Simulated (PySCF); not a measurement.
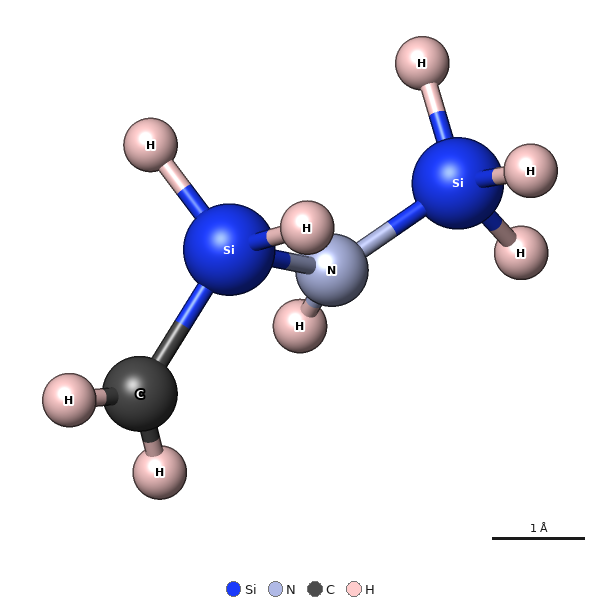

**Figure 1.** The structure as given in the input (ball-and-stick view, seen at a tilt). Bond lengths as drawn: C–H 1.04 to 1.07 Å, C–Si 1.87 Å, H–N 1.01 Å, H–Si 1.44 to 1.47 Å and N–Si 1.74 to 1.77 Å.

# Geometry relaxation, with input and output: CH8NSi2

- system: CH8NSi2, multiplicity 2, SMILES [CH2][SiH2]N[SiH3]
- method: PBE0-D3(BJ)/def2-SVP geometry optimisation, gas phase (PySCF 2.14.0)

Input file:
```
{"job": {"xc": "PBE0", "basis": "def2-SVP", "d3": "d3bj", "grid": 2, "kind": "geom", "shake": 0.01}, "charge": 0, "multiplicity": 2}
Si     0.875106    -0.575566     0.429059
N     -0.469635     0.240619    -0.379840
Si    -2.142187     0.343151     0.089703
C      2.434833     0.047151    -0.391011
H      0.746664    -2.023899     0.307723
H      0.766347    -0.169832     1.839939
H     -0.279661     0.463556    -1.344470
H     -2.132605     0.796688     1.484953
H     -2.740401     1.323729    -0.786038
H     -2.808847    -0.951856    -0.004656
H      3.357282    -0.349618    -0.109729
H      2.431592     0.828292    -1.118633
```

The first line tells a small driver script what to run in PySCF; the rest is the geometry in Å.

Machine: 1 CPU thread, shared host.

Command:
```bash
OMP_NUM_THREADS=1 python <driver script> task.json out
```

What the program printed:
```
step   0  E = -676.01310307  max force = 0.042362
step   1  E = -676.02117426  max force = 0.005862
step   2  E = -676.02163237  max force = 0.000999
step   3  E = -676.02174908  max force = 0.000810
step   4  E = -676.02191044  max force = 0.001851
step   5  E = -676.02225162  max force = 0.004113
step   6  E = -676.02249634  max force = 0.003761
step   7  E = -676.02270043  max force = 0.001877
step   8  E = -676.02274448  max force = 0.000933
step   9  E = -676.02276162  max force = 0.000597
step  10  E = -676.02278268  max force = 0.000599
step  11  E = -676.02280049  max force = 0.000521
step  12  E = -676.02281184  max force = 0.000527
step  13  E = -676.02282201  max force = 0.000316
optimisation converged
```

Trajectory as extended XYZ (Å, eV, eV/Å), 14 frames, from step=0 to step=13:
```
12
Properties=species:S:1:pos:R:3:forces:R:3 step=0 energy=-18395.25350
Si    0.8751   -0.5756    0.4291   -0.5072   1.4528  -1.0875
N    -0.4696    0.2406   -0.3798    0.4398  -0.3256   0.3788
Si   -2.1422    0.3432    0.0897    1.3545  -0.1244   0.1734
C     2.4348    0.0471   -0.3910   -2.1783  -0.3719   0.5789
H     0.7467   -2.0239    0.3077    0.1550  -0.8105   0.0944
H     0.7663   -0.1698    1.8399    0.1215  -0.0796   0.5415
H    -0.2797    0.4636   -1.3445    0.0320   0.0429  -0.3984
H    -2.1326    0.7967    1.4849   -0.2748   0.1216   0.5411
H    -2.7404    1.3237   -0.7860   -0.6300   0.5977  -0.5403
H    -2.8089   -0.9519   -0.0047   -0.5809  -0.5598  -0.0206
H     3.3573   -0.3496   -0.1097    2.0265  -0.7063   0.4156
H     2.4316    0.8283   -1.1186    0.0421   0.7630  -0.6770
12
Properties=species:S:1:pos:R:3:forces:R:3 step=1 energy=-18395.47313
Si    0.8554   -0.5154    0.4087    0.3014  -0.2632   0.2340
N    -0.4869    0.1997   -0.4356   -0.0180   0.0439   0.0049
Si   -2.1432    0.3559    0.0822   -0.1776  -0.0540  -0.0085
C     2.4542    0.0833   -0.2981   -0.1025   0.2342  -0.1842
H     0.8895   -2.0211    0.3622   -0.0808   0.0524  -0.0510
H     0.7532   -0.1858    1.8721   -0.1206   0.0726  -0.1023
H    -0.3327    0.3459   -1.4316   -0.0337  -0.0369   0.0502
H    -2.2038    0.7971    1.5102    0.0975  -0.0015  -0.0507
H    -2.8250    1.3559   -0.7931    0.0411   0.0523  -0.0016
H    -2.9472   -0.9101   -0.0139    0.0802   0.0136   0.0015
H     3.4286   -0.3364   -0.0287   -0.0077  -0.0695   0.0358
H     2.5016    0.9169   -1.0125    0.0208  -0.0440   0.0718
12
Properties=species:S:1:pos:R:3:forces:R:3 step=2 energy=-18395.48560
Si    0.8586   -0.5280    0.4092    0.0475  -0.0510   0.0514
N    -0.4836    0.1841   -0.4391   -0.0439   0.0349  -0.0449
Si   -2.1357    0.3534    0.0818   -0.0359   0.0010  -0.0044
C     2.4427    0.1021   -0.3023   -0.0361  -0.0105   0.0163
H     0.8774   -2.0307    0.3530    0.0207   0.0197  -0.0195
H     0.7123   -0.1809    1.8604   -0.0242   0.0258  -0.0110
H    -0.3329    0.3221   -1.4354   -0.0128  -0.0385  -0.0080
H    -2.1537    0.8017    1.5057    0.0123   0.0031   0.0085
H    -2.8064    1.3654   -0.7899    0.0081   0.0135   0.0098
H    -2.9382   -0.9110   -0.0001    0.0067   0.0029  -0.0038
H     3.4059   -0.3330   -0.0147    0.0457   0.0137  -0.0431
H     2.4976    0.9408   -1.0069    0.0120  -0.0147   0.0487
12
Properties=species:S:1:pos:R:3:forces:R:3 step=3 energy=-18395.48877
Si    0.8573   -0.5379    0.4079   -0.0198   0.0147   0.0034
N    -0.4853    0.1717   -0.4480    0.0138   0.0000  -0.0275
Si   -2.1335    0.3557    0.0807    0.0236   0.0275   0.0112
C     2.4414    0.1046   -0.2931    0.0178  -0.0303   0.0258
H     0.8811   -2.0388    0.3469    0.0274  -0.0002  -0.0068
H     0.6889   -0.1836    1.8540   -0.0060   0.0051   0.0099
H    -0.3381    0.2977   -1.4462   -0.0095  -0.0416  -0.0190
H    -2.1282    0.8109    1.5026   -0.0129  -0.0023   0.0124
H    -2.7986    1.3741   -0.7881   -0.0037   0.0002   0.0086
H    -2.9440   -0.9033    0.0110   -0.0133   0.0008  -0.0075
H     3.4157   -0.3178   -0.0214   -0.0075  -0.0146  -0.0152
H     2.4872    0.9525   -0.9845   -0.0099   0.0408   0.0048
12
Properties=species:S:1:pos:R:3:forces:R:3 step=4 energy=-18395.49316
Si    0.8555   -0.5553    0.4027   -0.0833   0.0952  -0.0537
N    -0.4878    0.1439   -0.4671    0.0424  -0.0424   0.0131
Si   -2.1266    0.3632    0.0797    0.0760   0.0506   0.0209
C     2.4366    0.1149   -0.2778    0.0707  -0.0259   0.0173
H     0.9012   -2.0535    0.3326    0.0252  -0.0195   0.0103
H     0.6544   -0.1953    1.8429    0.0064  -0.0217   0.0195
H    -0.3499    0.2389   -1.4701   -0.0100  -0.0425  -0.0137
H    -2.0873    0.8340    1.4966   -0.0246  -0.0117   0.0028
H    -2.7825    1.3889   -0.7872   -0.0152  -0.0082   0.0025
H    -2.9603   -0.8811    0.0350   -0.0244  -0.0001  -0.0109
H     3.4202   -0.3004   -0.0275   -0.0404  -0.0317  -0.0010
H     2.4703    0.9876   -0.9380   -0.0229   0.0579  -0.0071
12
Properties=species:S:1:pos:R:3:forces:R:3 step=5 energy=-18395.50245
Si    0.8562   -0.6028    0.3888   -0.1661   0.2115  -0.1258
N    -0.4986    0.0541   -0.5043    0.0730  -0.1146   0.0565
Si   -2.1076    0.3910    0.0741    0.1464   0.0626   0.0451
C     2.4204    0.1513   -0.2419    0.1195   0.0029   0.0109
H     0.9767   -2.0926    0.2934    0.0056  -0.0452   0.0320
H     0.5824   -0.2481    1.8179    0.0355  -0.0598   0.0342
H    -0.3920    0.0523   -1.5157   -0.0083  -0.0237  -0.0144
H    -1.9911    0.9077    1.4713   -0.0371  -0.0208  -0.0087
H    -2.7256    1.4312   -0.8037   -0.0265  -0.0188  -0.0090
H    -3.0167   -0.7993    0.0966   -0.0327   0.0002  -0.0179
H     3.4232   -0.2543   -0.0583   -0.0771  -0.0590   0.0125
H     2.4167    1.0953   -0.7964   -0.0321   0.0648  -0.0156
12
Properties=species:S:1:pos:R:3:forces:R:3 step=6 energy=-18395.50911
Si    0.8560   -0.6304    0.3762   -0.1278   0.1934  -0.1278
N    -0.5103   -0.0166   -0.5283    0.0557  -0.1349   0.0576
Si   -2.0892    0.4138    0.0693    0.1110   0.0535   0.0261
C     2.4053    0.1838   -0.2181    0.0873   0.0222   0.0276
H     1.0349   -2.1127    0.2631   -0.0121  -0.0417   0.0311
H     0.5447   -0.2957    1.8026    0.0411  -0.0536   0.0268
H    -0.4340   -0.0972   -1.5397   -0.0045   0.0021   0.0053
H    -1.9227    0.9640    1.4482   -0.0253  -0.0188  -0.0110
H    -2.6789    1.4571   -0.8246   -0.0259  -0.0136  -0.0086
H    -3.0556   -0.7291    0.1403   -0.0221  -0.0006  -0.0153
H     3.4136   -0.2290   -0.0901   -0.0632  -0.0500   0.0033
H     2.3800    1.1779   -0.6773   -0.0141   0.0421  -0.0150
12
Properties=species:S:1:pos:R:3:forces:R:3 step=7 energy=-18395.51466
Si    0.8604   -0.6440    0.3678   -0.0310   0.0840  -0.0460
N    -0.5251   -0.0797   -0.5316   -0.0033  -0.0965   0.0162
Si   -2.0792    0.4335    0.0624    0.0308   0.0233   0.0122
C     2.3949    0.2166   -0.2032   -0.0029   0.0249   0.0362
H     1.0851   -2.1201    0.2391   -0.0169  -0.0125   0.0123
H     0.5467   -0.3411    1.8011    0.0176  -0.0168   0.0065
H    -0.4757   -0.2260   -1.5374    0.0075   0.0210  -0.0008
H    -1.8893    1.0129    1.4250    0.0001  -0.0090  -0.0028
H    -2.6408    1.4716   -0.8562   -0.0057  -0.0024  -0.0027
H    -3.0935   -0.6660    0.1639    0.0009  -0.0018  -0.0087
H     3.3980   -0.2199   -0.1358   -0.0143  -0.0141  -0.0117
H     2.3623    1.2481   -0.5730    0.0172  -0.0002  -0.0106
12
Properties=species:S:1:pos:R:3:forces:R:3 step=8 energy=-18395.51586
Si    0.8585   -0.6386    0.3650    0.0354   0.0070  -0.0090
N    -0.5305   -0.0950   -0.5361   -0.0287  -0.0480   0.0042
Si   -2.0766    0.4348    0.0615   -0.0221   0.0139  -0.0081
C     2.3934    0.2269   -0.1986   -0.0301   0.0075   0.0250
H     1.0894   -2.1149    0.2387   -0.0017   0.0025   0.0040
H     0.5496   -0.3435    1.8010   -0.0048   0.0047  -0.0054
H    -0.4857   -0.2517   -1.5406    0.0102   0.0194   0.0082
H    -1.8794    1.0131    1.4229    0.0071  -0.0034  -0.0003
H    -2.6353    1.4744   -0.8577    0.0009   0.0043   0.0030
H    -3.0998   -0.6563    0.1645    0.0042  -0.0005  -0.0025
H     3.3890   -0.2275   -0.1459    0.0110   0.0038  -0.0140
H     2.3714    1.2643   -0.5530    0.0188  -0.0113  -0.0051
12
Properties=species:S:1:pos:R:3:forces:R:3 step=9 energy=-18395.51633
Si    0.8610   -0.6378    0.3670    0.0267  -0.0096   0.0186
N    -0.5347   -0.1076   -0.5308   -0.0307  -0.0277  -0.0116
Si   -2.0790    0.4357    0.0592   -0.0122   0.0031   0.0008
C     2.3925    0.2328   -0.1978   -0.0263  -0.0008   0.0102
H     1.0987   -2.1133    0.2432    0.0029   0.0069  -0.0020
H     0.5544   -0.3440    1.8037   -0.0067   0.0114  -0.0038
H    -0.4894   -0.2674   -1.5346    0.0098   0.0145  -0.0054
H    -1.8814    1.0108    1.4217    0.0040   0.0001   0.0034
H    -2.6273    1.4799   -0.8611    0.0052   0.0043   0.0037
H    -3.1106   -0.6480    0.1568    0.0040   0.0001  -0.0023
H     3.3860   -0.2276   -0.1595    0.0124   0.0065  -0.0099
H     2.3736    1.2723   -0.5460    0.0110  -0.0087  -0.0016
12
Properties=species:S:1:pos:R:3:forces:R:3 step=10 energy=-18395.51690
Si    0.8616   -0.6361    0.3708    0.0123  -0.0205   0.0308
N    -0.5396   -0.1259   -0.5297   -0.0203  -0.0068  -0.0141
Si   -2.0792    0.4342    0.0569   -0.0024  -0.0029  -0.0013
C     2.3888    0.2399   -0.1963   -0.0017  -0.0090  -0.0106
H     1.1107   -2.1104    0.2564    0.0061   0.0062  -0.0044
H     0.5511   -0.3360    1.8052   -0.0042   0.0129  -0.0031
H    -0.4910   -0.2850   -1.5334    0.0054   0.0076  -0.0052
H    -1.8771    0.9962    1.4241   -0.0013   0.0014   0.0036
H    -2.6119    1.4923   -0.8569    0.0038   0.0046   0.0043
H    -3.1234   -0.6381    0.1420    0.0005   0.0006  -0.0017
H     3.3810   -0.2249   -0.1745    0.0061   0.0051  -0.0012
H     2.3728    1.2798   -0.5426   -0.0043   0.0008   0.0029
12
Properties=species:S:1:pos:R:3:forces:R:3 step=11 energy=-18395.51738
Si    0.8630   -0.6361    0.3785   -0.0085  -0.0104   0.0233
N    -0.5434   -0.1463   -0.5264   -0.0021   0.0053  -0.0063
Si   -2.0792    0.4313    0.0536    0.0108  -0.0052  -0.0007
C     2.3833    0.2457   -0.1979    0.0230  -0.0085  -0.0268
H     1.1258   -2.1085    0.2769    0.0026   0.0014  -0.0018
H     0.5480   -0.3224    1.8089    0.0014   0.0069  -0.0011
H    -0.4887   -0.3010   -1.5304    0.0004  -0.0009  -0.0044
H    -1.8774    0.9738    1.4289   -0.0047  -0.0001   0.0022
H    -2.5898    1.5093   -0.8496    0.0006   0.0032   0.0031
H    -3.1386   -0.6271    0.1174   -0.0024   0.0007  -0.0025
H     3.3767   -0.2177   -0.1922   -0.0043  -0.0004   0.0078
H     2.3642    1.2849   -0.5457   -0.0167   0.0081   0.0072
12
Properties=species:S:1:pos:R:3:forces:R:3 step=12 energy=-18395.51769
Si    0.8643   -0.6361    0.3860   -0.0129   0.0022   0.0064
N    -0.5446   -0.1594   -0.5231    0.0078   0.0106   0.0012
Si   -2.0787    0.4281    0.0509    0.0116  -0.0043  -0.0003
C     2.3789    0.2482   -0.2021    0.0269  -0.0050  -0.0271
H     1.1352   -2.1075    0.2960   -0.0014  -0.0022   0.0026
H     0.5481   -0.3086    1.8128    0.0038   0.0004   0.0009
H    -0.4842   -0.3097   -1.5275   -0.0022  -0.0068  -0.0010
H    -1.8820    0.9525    1.4340   -0.0037  -0.0024   0.0006
H    -2.5718    1.5231   -0.8419   -0.0016   0.0018   0.0018
H    -3.1490   -0.6202    0.0934   -0.0030   0.0005  -0.0035
H     3.3743   -0.2111   -0.2043   -0.0083  -0.0030   0.0104
H     2.3533    1.2865   -0.5525   -0.0170   0.0081   0.0080
12
Properties=species:S:1:pos:R:3:forces:R:3 step=13 energy=-18395.51797
Si    0.8660   -0.6349    0.3942   -0.0082   0.0111  -0.0105
N    -0.5444   -0.1695   -0.5188    0.0118   0.0145   0.0057
Si   -2.0786    0.4244    0.0478    0.0048  -0.0027   0.0010
C     2.3754    0.2492   -0.2090    0.0147  -0.0013  -0.0163
H     1.1418   -2.1060    0.3181   -0.0039  -0.0038   0.0061
H     0.5516   -0.2915    1.8175    0.0036  -0.0044   0.0023
H    -0.4782   -0.3162   -1.5234   -0.0035  -0.0116   0.0020
H    -1.8912    0.9275    1.4402   -0.0006  -0.0042  -0.0006
H    -2.5547    1.5370   -0.8324   -0.0021   0.0007   0.0008
H    -3.1578   -0.6153    0.0645   -0.0019   0.0003  -0.0042
H     3.3728   -0.2052   -0.2151   -0.0065  -0.0027   0.0080
H     2.3412    1.2865   -0.5619   -0.0082   0.0042   0.0056
```

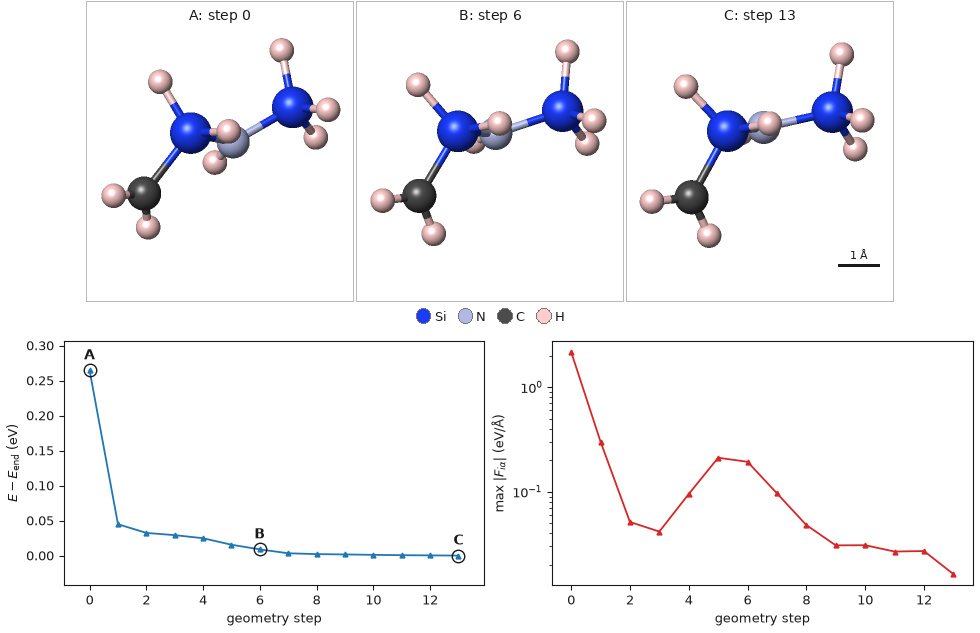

**Figure 2.** Frames of the relaxation (ball-and-stick view, seen at a tilt) above the curves, on which the letters mark them (steps are counted from 0).

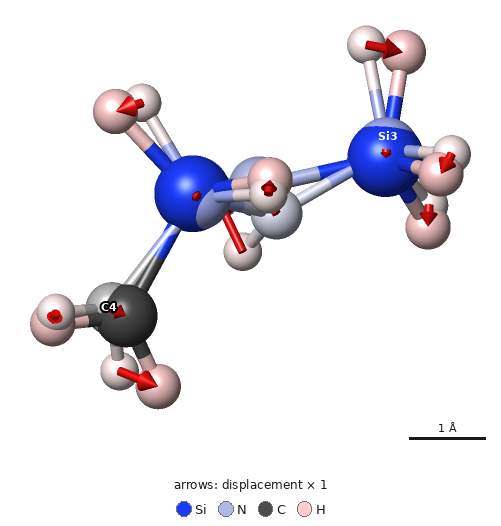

**Figure 3.** Start (faint) and end (solid) with the displacements as red arrows, at true length (ball-and-stick view, seen at a tilt). The two geometries are laid on each other by the best rigid fit. Over 13 geometry steps the energy falls by 0.264 eV. The largest force component goes from 2.2 to 0.016 eV/Å. The largest move after the best rigid fit is that of H7, 0.83 Å. By element the largest moves are H 0.83 Å, N 0.45 Å, C 0.21 Å, Si 0.12 Å. Among the contacts that change: C4–H11 1.043 → 1.096 Å, Si3–H9 1.444 → 1.497 Å, Si1–H5 1.459 → 1.499 Å, C4–H12 1.068 → 1.096 Å. Among the angles that change: N2–Si1–C4 106.3° → 111.2°, H9–Si3–H10 112.0° → 107.0°, N2–Si3–H9 105.9° → 110.0°. (Atoms are counted from 1 in the order of the input.)

Results in brief:

- outcome: converged
- total energy: −676.022822 hartree
- ⟨S²⟩: 0.754
- dipole moment: 1.29 D
- point group: C1
- wall time: 70 s
- peak memory: 0.54 GiB

Hardware used: one thread of Intel Xeon 6975P-C. The machine was shared with other jobs.
